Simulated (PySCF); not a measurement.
# C₅H₇FOSi (SMILES C=C[SiH2]/C(F)=C\C=O): what the fields show

| atom | x (Å) | y (Å) | z (Å) |
| --- | --- | --- | --- |
| C | 2.7377 | 0.1047 | -0.4345 |
| C | 1.5559 | -0.2090 | 0.0694 |
| Si | 0.0410 | -0.5747 | -0.9883 |
| C | -1.4449 | -0.9017 | 0.1689 |
| F | -1.9120 | -2.1519 | 0.2273 |
| C | -2.0273 | 0.0474 | 0.9165 |
| C | -1.4720 | 1.3688 | 0.7933 |
| O | -0.5354 | 1.6284 | 0.0624 |
| H | 2.8980 | 0.1761 | -1.4975 |
| H | 3.5979 | 0.3084 | 0.1853 |
| H | 1.4521 | -0.2574 | 1.1472 |
| H | 0.2269 | -1.9114 | -1.5926 |
| H | -0.3193 | 0.3514 | -2.0549 |
| H | -2.8629 | -0.1312 | 1.5761 |
| H | -1.9403 | 2.1603 | 1.3995 |

Geometry: GFN2-xTB.

Theory: wB97X-D/def2-SVPD, SCF density, gas phase (PySCF).

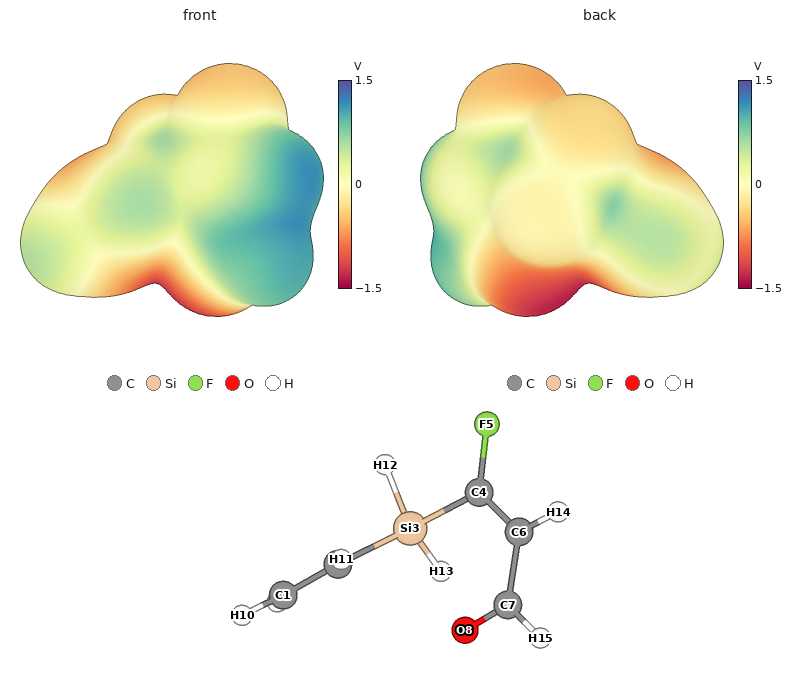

Figure 1. The electrostatic potential painted on the density surface at 0.001 e/bohr³, seen from the front and from behind; the colour scale runs from red (negative) to blue (positive). The bare structure is drawn below in the same view.

Which sites attract a positive test charge, and which a negative one?

Answer. A positive charge is drawn to the negative regions and a negative charge to the positive ones. The most negative region (about −1.3 V) lies over O8, the most positive (about +1.1 V) over C6, C7, H14 and H15. O8 is a likely acceptor of a hydrogen bond.

How polar is the molecule by this calculation?

Answer. Its dipole moment is 1.96 D.

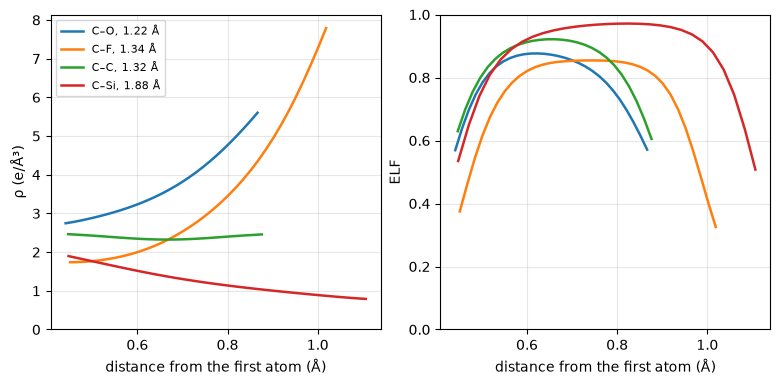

Figure 2. Electron density and ELF along straight lines between neighbouring atoms. The curves leave out the atomic cores.

Compare the contacts.

Answer. C–O (1.22 Å): ρ at the midpoint is about 3.3 e/Å³; the ELF peaks at about 0.90 between the atoms: a multiple bond.
C–F (1.34 Å): ρ is about 2.3 e/Å³ halfway; the ELF peaks at about 0.85 between the atoms: a polar covalent bond.
C–C (1.32 Å): ρ is about 2.3 e/Å³ halfway; the ELF peaks at about 0.90 between the atoms; a short, multiple covalent bond.
C–Si (1.88 Å): ρ at the midpoint is about 0.95 e/Å³; the ELF peaks at about 1 between the atoms (a covalent bond).

Time and hardware: the TDDFT wB97X-D/def2-SVPD run behind this (15 atoms in its input) took 1.8 min (wall time) on one thread of Arm Neoverse N1, with a peak memory of 0.95 GiB. The host was shared, so the time is rough.
